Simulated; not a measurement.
# Simulated scanning tunnelling microscopy of Rh(311)

Constant-current images of Rh(311), simulated with PBE, 24 × 14 k-points in the plane, at a sample bias of −0.5 V and +0.5 V. Heights count from the topmost atom.

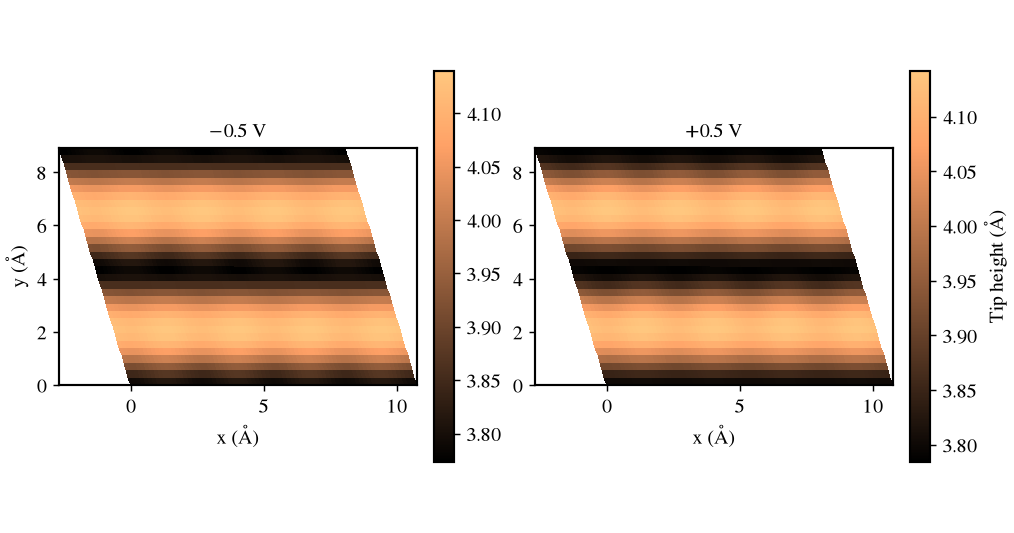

At −0.5 V, where electrons tunnel out of filled states of the sample, the tip stands highest along rows of Rh atoms, and its height varies by 0.37 Å. At +0.5 V, where electrons tunnel into empty states of the sample, the tip stands highest along rows of Rh atoms, and its height varies by 0.36 Å. Both polarities show the maximum at the same kind of site. The images rest on the density of states at the tip's centre (Tersoff–Hamann), without a real tip's shape or forces.

The run (SCF and DOS, PBE, Rh, 8 atoms, k-mesh 24×14×1, cutoff 420 eV) took 4 min on 4 threads of Arm Neoverse V1, shared host.
